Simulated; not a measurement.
# Ir4Rh: further runs on a relaxed guess

This session takes a relaxed cell of Ir4Rh and sets out to compute bands, density of states and charges, tighten the relaxation, compute its phonons and get its elastic tensor.

Computed with an electronic-structure code (DFT PBE, scalar-relativistic, plane waves, PAW, unless a step's input says otherwise).

**1. Starting point**

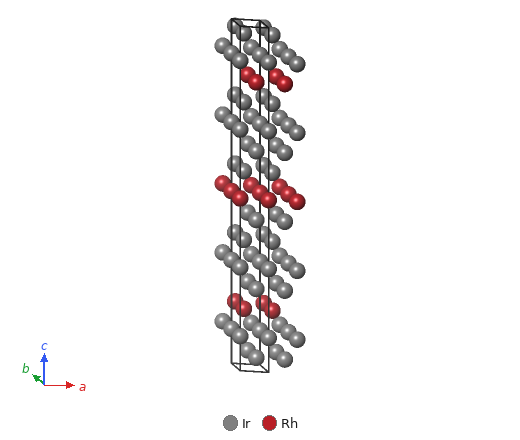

The starting structure, seen slightly off an axis (iridium grey, rhodium red). 2×2×1 cells are drawn. The cell drawn here is the conventional one.

As a file:

```xyz
5
Lattice="1.3655 0.7884 11.1493 -1.3655 0.7884 11.1493 0.0000 -1.5768 11.1493" Properties=species:S:1:pos:R:3 pbc="T T T"
Ir    0.0000    0.0000    3.3480
Ir    0.0000    0.0000   23.4177
Ir    0.0000    0.0000   10.0301
Ir    0.0000    0.0000   30.0997
Rh    0.0000    0.0000   16.7239
```

The cell was relaxed beforehand at this level, from a generated guess; it is a trial structure. At a tolerance of 0.05 Å it has space group R-3m (No. 166); it has 14.40 Å³/atom, an uncorrected energy of -0.01 eV/atom over the elements.

**2. Bands, states and charges**

The input, input.yaml:

```yaml
crystal:
  lattice:
    - [1.3655129683, 0.7883792798, 11.1492619114]
    - [-1.3655129683, 0.7883792798, 11.1492619114]
    - [0.0, -1.5767585597, 11.1492619114]
  atoms:
    - { symbol: Ir, position: [0.1000976494, 0.1000976494, 0.1000976494] }
    - { symbol: Ir, position: [0.7001272057, 0.7001272057, 0.7001272057] }
    - { symbol: Ir, position: [0.2998727943, 0.2998727943, 0.2998727943] }
    - { symbol: Ir, position: [0.8999023506, 0.8999023506, 0.8999023506] }
    - { symbol: Rh, position: [0.5, 0.5, 0.5] }
basis:
  ecutwfc: 420
kpoints:
  mp_grid: { grid: [18, 18, 18] }
  band_path:
    path:
      - [[0.0, 0.0, 0.0], [0.5, 0.5, 0.5], [0.82999994, 0.17000006, 0.5]]
      - [[0.5, -0.17000006, 0.17000006], [0.5, 0.0, 0.0], [0.0, 0.0, 0.0], [0.33500003, -0.33500003, 0.0]]
      - [[0.66499997, 0.0, 0.33500003], [0.5, 0.0, 0.5], [0.0, 0.0, 0.0]]
    npoints: 14
hamiltonian:
  xc: pbe
scf:
  occupations: { method: gaussian, width: 0.1 }
  n_extra_bands: 12
output:
  forces: true
  stress: true
  eigenvalues: true
  populations: true
  dos: { projected: true, de: 0.02, nscf_kmesh: { grid: [22, 22, 22] } }
  bader: true
  write_density: true
  write_potential: true
  elf: true
  volumetric_format: npy
```

Command:

```console
> dft run input.yaml --threads 4 --pin off --max-ram 8192MiB --backend cpu --events-out ev --progress --plain --runs-dir out
```

Output:

```text
Warning: RAYON_NUM_THREADS=4 ignored (pool sized by the plan → 4); use --threads N
basis.fft_grid_basis auto: the FFT boxes are laid along the combinations [[1, -1, 0], [0, 1, 0], [0, -1, 1]] of the cell's own vectors, 2.731, 11.260 and 2.731 Å long. The dense box has 20×80×20 points. Along the cell's own vectors, as sized, it would have 80×80×80, 16.00 times as many. Of the 12 symmetry operations that the crystal satisfies within crystal.symmetry.tolerance (time reversal apart; of a slab, those that keep its plane) the dense box along the cell's own vectors carries 12, and the one as laid loses 8 of those. basis.fft_grid_basis: typed keeps the cell's own vectors: state it where this run's energies or levels are differenced outside the engine with another run's, or held beside a run that keeps those vectors. Those combinations have planes normal to reciprocal vector 3, as the cell's own vectors have. Each planar average written beside output.write_density, output.write_potential has a row for each plane of the box: 20. The volumetric files lie along those combinations, not along the cell's own vectors: a cube or XSF file states them, and fields.json those of NumPy files.
scf.n_extra_bands = 12 over 43 filled bands (N_el = 85.0): the run solves 55 bands
Engine: dft, x86_64-unknown-linux-gnu
Pseudopotentials: kind: paw
Pseudopotential: Ir, paw, valence charge 17, recommended cutoff 420 eV (normal), Ir.paw
Pseudopotential: Rh, paw, valence charge 17, recommended cutoff 420 eV (normal), Rh.paw
Functional definition: PBE
  parameter kappa = 0.804
  parameter beta = 0.06672455060314922
  exchange = pbe_x(kappa = kappa, mu = beta*pi^2/3)
  correlation = pbe_c(beta = beta)
Crystal: 5 atoms, lattice volume = 72.016 Å³
Basis set: ecut = 420 eV, 1411 PW (Γ), FFT grids on a1−a2, a2, −a2+a3, exchange–correlation on 40×160×40 points (8 copies of the dense FFT grid, shifted against one another)
Bands: 55, of which v1, the nominal top of the filled ones, is band 43 counted from 1 (42 counted from 0)
Symmetry: 12 space group operations
Space group: R-3m (ITA 166), of the structure as read, at distance tolerance 4.2e-5 Å
k-points: 580 of 5832
Non-local potential: Ir, projectors of the file, l = 0: 3, l = 1: 2, l = 2: 2, l = 3: 1
Non-local potential: Rh, projectors of the file, l = 0: 3, l = 1: 2, l = 2: 2, l = 3: 1
PAW form: soft (Blöchl's): semilocal exchange-correlation on the pseudo side does not see the compensation charge
PAW one-centre angular grid: Ir, 590 points (default); XC on 64 Gauss nodes
PAW one-centre angular grid: Rh, 590 points (default); XC on 64 Gauss nodes
Initial density: superposition of atomic densities (neutral atoms: chi_scale 0, normalization atom), corrected by the library's trained network
Initial wavefunctions: pseudopotential atomic-orbital guess
Functional: x = pbe(κ = 0.804, μ = 0.2195149727645171), c = pbe(β = 0.06672455060314922)
SCF iter   1: F=—  HF=-54144.186697 eV  |F-HF|=—  |Δ(HF+E_count)|=         —  Δρ=6.51e-3  dr2=1.51e-1  ethr=1.77e-3  ⟨swp⟩=5.8  Hψ=108726  notcnv=0  defer=674
preconditioner: auto → Kerker (q_TF=auto, 2.805 Å⁻¹)  [metal: Δε(μ)=0.001 eV  Ē_g=9.292 eV  σ=0.100 eV  W_gap=0.01  n_scr=26 (ndim 8)  ℏωp=29.4 eV  f_vac=0.000  D(μ)=5.19/eV (n_scr^D=66)]
SCF iter   2: F=—  HF=-54144.190221 eV  |F-HF|=—  |Δ(HF+E_count)|=   3.52e-3  Δρ=3.39e-3  dr2=5.11e-2  ethr=1.78e-4  ⟨swp⟩=1.0  Hψ=37120  notcnv=0  defer=797
SCF iter   3: F=—  HF=-54144.190641 eV  |F-HF|=—  |Δ(HF+E_count)|=   4.21e-4  Δρ=4.74e-4  dr2=2.57e-3  ethr=6.01e-5  ⟨swp⟩=1.0  Hψ=28889  notcnv=0  defer=797
SCF iter   4: F=—  HF=-54144.190541 eV  |F-HF|=—  |Δ(HF+E_count)|=   1.01e-4  Δρ=1.74e-4  dr2=1.77e-4  ethr=3.03e-6  ⟨swp⟩=1.0  Hψ=28893  notcnv=0  defer=797
SCF iter   5: F=—  HF=-54144.190536 eV  |F-HF|=—  |Δ(HF+E_count)|=   4.39e-6  Δρ=5.07e-5  dr2=7.98e-6  ethr=2.09e-7  ⟨swp⟩=1.1  Hψ=28985  notcnv=0  defer=797
SCF iter   6: F=—  HF=-54144.190529 eV  |F-HF|=—  |Δ(HF+E_count)|=   7.29e-6  Δρ=1.52e-5  dr2=1.87e-7  ethr=9.39e-9  ⟨swp⟩=1.5  Hψ=30257  notcnv=0  defer=797
SCF iter   7: F=-54144.190529 eV  HF=-54144.190529 eV  |F-HF|=1.60e-8  |Δ(HF+E_count)|=   3.37e-9  Δρ=7.25e-6  dr2=2.28e-8  ethr=1.18e-10  ⟨swp⟩=12.6  Hψ=189968  notcnv=0
SCF 1 converged in 7 iterations: F = -54144.190529 eV  dr2 = 2.28e-8
NSCF: frozen V_eff on 101 k-points
NSCF: frozen V_eff on 1024 k-points
SCF converged after 7 iterations
Free energy (F): -54144.190529 eV
Harris-Foulkes:  -54144.190529 eV  (|F-HF|=1.60e-8)
Internal energy: -54144.164538 eV  (E = F + TS)
E sigma→0 (E₀):  -54144.177534 eV
Entropy (-TS):   -0.025991 eV (-5.198 meV/atom)
Fermi energy:    24.405540 eV
--- Per-component energies (eV) ---
  E_band       = -468.251337
  E_kinetic    = 3062.234759
  E_local      = -5956.192632  (includes V_loc(G=0)·N_el)
  E_nonlocal   = 644.573116
  E_hartree    = 2228.595444
  E_xc         = -1293.104765
  E_vxc        = -1478.075696  (∫ρ·V_xc dr)
  E_paw        = -40480.101680  (= ΣΔE_a)
  E_vpaw       = -1197.983508  (= ΣTr[D̂ρ^β])
  E_aug_tail   = 0.001084  (compensation charges beyond the density's cutoff)
  E_ewald      = -12350.169864
  E_smearing   = -0.025991  (= −TS)
  E_closure    = 0.000000  (closes the sum)
  Σ components = -54144.190529   (vs F -54144.190529, Δ=0.00e0)
--- Forces (eV/Å), atoms counted from 1 ---
  atom   1  Ir     0.00000000    -0.00000000     0.00115654
  atom   2  Ir     0.00000000     0.00000000    -0.00253622
  atom   3  Ir     0.00000000    -0.00000000     0.00253622
  atom   4  Ir     0.00000000     0.00000000    -0.00115654
  atom   5  Rh     0.00000000     0.00000000     0.00000000
  max |Σ_I F_I| component: 2.17e-19 eV/Å
--- Stress (GPa, compression-positive) ---
        0.020137       0.000000       0.000000
        0.000000       0.020137       0.000000
        0.000000       0.000000       0.005656
  P = ⅓ Tr σ = 0.0153 GPa (0.153 kbar)
--- Band table (eV; the first three rows and the last of 580) ---
  k-point 0: bands = ["-68.4101", "-68.3815", "-68.2891", "-68.2884", "-54.4616", "-25.5599", "-25.3378", "-25.0786", "-25.0067", "-25.0067", "-24.9594", "-24.9594", "-24.9580", "-24.8741", "-24.8741", "-24.8711", "-24.8711", "-22.3744", "-22.0632", "-22.0632", "13.8259", "15.1593", "15.8421", "16.5379", "17.8735", "20.2264", "20.2880", "20.6768", "20.6768", "20.7475", "20.7475", "20.8789", "20.8789", "20.9361", "21.1574", "21.1574", "21.5061", "21.5061", "22.5308", "22.7757", "23.1704", "23.1704", "23.2614", "23.2614", "23.2947", "23.2947", "24.7236", "24.7236", "24.8743", "24.8743", "33.4827", "33.6472", "38.3080", "38.3637", "38.7431"]
  k-point 1: bands = ["-68.4086", "-68.3804", "-68.2879", "-68.2873", "-54.4598", "-25.5543", "-25.3358", "-25.0839", "-25.0222", "-25.0118", "-24.9716", "-24.9635", "-24.9620", "-24.8891", "-24.8873", "-24.8782", "-24.8747", "-22.3727", "-22.0777", "-22.0667", "13.9460", "15.2714", "15.9591", "16.6537", "17.9606", "20.1118", "20.1878", "20.5794", "20.6889", "20.7705", "20.8114", "20.8241", "20.9335", "20.9720", "21.2331", "21.2464", "21.5052", "21.5762", "22.1854", "22.4219", "22.8688", "22.9226", "23.2231", "23.3003", "23.5440", "23.5479", "24.5145", "25.0377", "25.0413", "25.3700", "33.4222", "33.7215", "38.5064", "38.5697", "38.9320"]
  k-point 2: bands = ["-68.4044", "-68.3773", "-68.2846", "-68.2840", "-54.4545", "-25.5382", "-25.3316", "-25.1081", "-25.0633", "-25.0263", "-25.0019", "-24.9783", "-24.9751", "-24.9386", "-24.9198", "-24.8898", "-24.8853", "-22.3680", "-22.1195", "-22.0768", "14.2962", "15.5904", "16.2908", "16.9832", "18.1997", "19.7965", "19.9985", "20.3145", "20.4956", "20.6479", "20.9858", "21.0298", "21.0445", "21.2461", "21.2995", "21.4699", "21.4951", "21.5598", "21.7641", "21.7783", "22.5494", "22.7589", "23.0345", "23.3363", "23.8184", "23.8823", "24.2296", "25.2014", "25.8394", "26.2251", "33.2856", "33.9072", "39.0497", "39.1437", "39.4261"]
  k-point 579: bands = ["-68.4101", "-68.3815", "-68.2890", "-68.2884", "-54.4616", "-25.5627", "-25.3278", "-25.0944", "-25.0068", "-25.0068", "-24.9594", "-24.9594", "-24.9493", "-24.8744", "-24.8744", "-24.8708", "-24.8708", "-22.3744", "-22.0632", "-22.0632", "13.9629", "14.7184", "16.2843", "16.4414", "17.9243", "20.4227", "20.6320", "20.6350", "20.6350", "20.7846", "20.8306", "20.8306", "20.9703", "20.9703", "21.0199", "21.0269", "21.0269", "21.4501", "21.4501", "23.1729", "23.1729", "23.2162", "23.2162", "23.7831", "23.7831", "23.9860", "23.9860", "24.0069", "25.2230", "25.2230", "31.7626", "36.5382", "36.7750", "38.0704", "38.7933"]
--- Löwdin populations: 5 sites ---
  site symbol       q [e]
     0     Ir     16.7778
     1     Ir     16.7942
     2     Ir     16.7942
     3     Ir     16.7778
     4     Rh     16.9631
  spilling = 0.010505 (of n_electrons = 85.000000)
--- Bader charges: 5 sites ---
  site symbol  charge [e]  shift [e]
     0     Ir     -0.0428     0.0001
     1     Ir      0.0064     0.0000
     2     Ir      0.0064     0.0000
     3     Ir     -0.0427     0.0001
     4     Rh      0.0727     0.0002
  estimated error of the sums over rays = 4.8e-4 e
```

It took 54 s on 4 threads of Intel Xeon 6975P-C (Granite Rapids), shared host; peak memory 2.6 GiB.

Site by site:

| atom | Löwdin electrons | Bader charge (e) | Bader volume (Å³) |
| --- | --- | --- | --- |
| Ir1 | 16.78 | -0.04 | 14.8 |
| Ir2 | 16.79 | +0.01 | 14.4 |
| Ir3 | 16.79 | +0.01 | 14.4 |
| Ir4 | 16.78 | -0.04 | 14.8 |
| Rh5 | 16.96 | +0.07 | 13.6 |

The Löwdin counts miss 0.89 of the 85 electrons, which the atomic orbitals do not span, so they are no charges.

bands.tsv at the labelled points (eV, zero at the Fermi level; the bands nearest the Fermi level):

```
point  band 40  band 41  band 42  band 43  band 44  band 45  band 46  band 47
    Γ    -1.63    -1.24    -1.24    -1.14    -1.14    -1.11    -1.11     0.32
    T    -1.23    -1.23    -1.19    -1.19    -0.62    -0.62    -0.42    -0.42
   H2    -1.46     0.00     0.15     0.36     0.41     0.62     5.08     5.22
   H0    -1.46     0.00     0.15     0.36     0.41     0.62     5.08     5.22
    L     0.34     0.48     0.79     0.93     1.05     1.23     1.28     3.06
    Γ    -1.63    -1.24    -1.24    -1.14    -1.14    -1.11    -1.11     0.32
   S0    -1.42    -0.03     0.19     0.28     0.52     0.58     5.06     5.20
   S2    -1.42    -0.03     0.19     0.28     0.52     0.58     5.06     5.20
    F     0.83     0.93     1.06     1.18     1.28     1.40     1.96     2.01
    Γ    -1.63    -1.24    -1.24    -1.14    -1.14    -1.11    -1.11     0.32
```

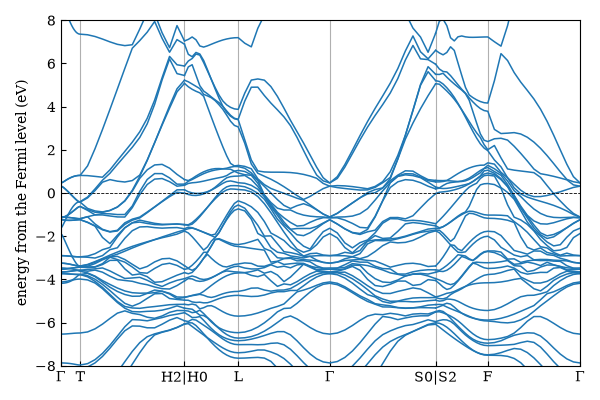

Bands along the path. Deeper bands lie below the window drawn.

Counts of states by energy window (eV from the Fermi level), total and by projection:

| from | to | total | Ir 6s | Ir 5d | Rh 4d |
| --- | --- | --- | --- | --- | --- |
| -8 | -7 | 2.33 | 0.92 | 1.25 | 0.06 |
| -7 | -6 | 5.18 | 0.75 | 3.92 | 0.32 |
| -6 | -5 | 5.45 | 0.19 | 4.01 | 0.96 |
| -5 | -4 | 6.22 | 0.21 | 4.64 | 1.16 |
| -4 | -3 | 8.14 | 0.35 | 5.87 | 1.58 |
| -3 | -2 | 5.75 | 0.21 | 3.74 | 1.50 |
| -2 | -1 | 6.04 | 0.16 | 4.21 | 1.42 |
| -1 | 0 | 4.90 | 0.12 | 3.50 | 1.14 |
| 0 | 1 | 6.62 | 0.15 | 5.05 | 1.30 |
| 1 | 2 | 2.34 | 0.24 | 1.69 | 0.23 |
| 2 | 3 | 1.35 | 0.33 | 0.58 | 0.09 |
| 3 | 4 | 1.33 | 0.39 | 0.39 | 0.06 |
| 4 | 5 | 1.26 | 0.41 | 0.24 | 0.04 |
| 5 | 6 | 1.07 | 0.35 | 0.12 | 0.02 |

Below -8 eV lie 41 or so more states.

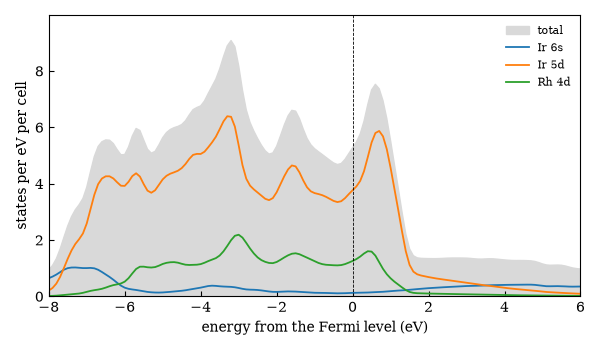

Total and projected density of states, smoothed over about 0.40 eV.

The maps below are laid out on this run's own conventional cell (a, b, c = 2.731, 2.731, 33.448 Å).

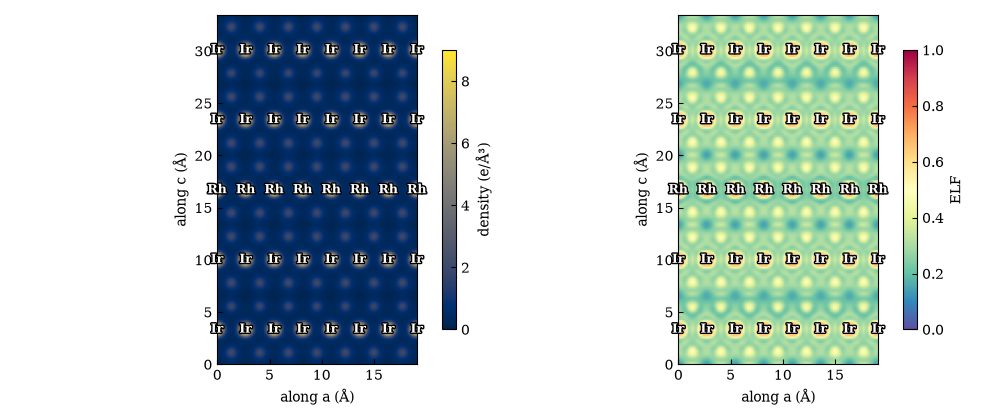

Density (left) and ELF (right) in a lattice plane of the grid's cell (edges 2.73 and 33.45 Å, at 0.000 of the third edge), which holds Ir and Rh. Only atoms in the plane are labelled; the density scale stops at 9.00 e/Å³. Both are smooth fields of the valence electrons: close to the nuclei they are not physical.

[end of part 1 of 4]
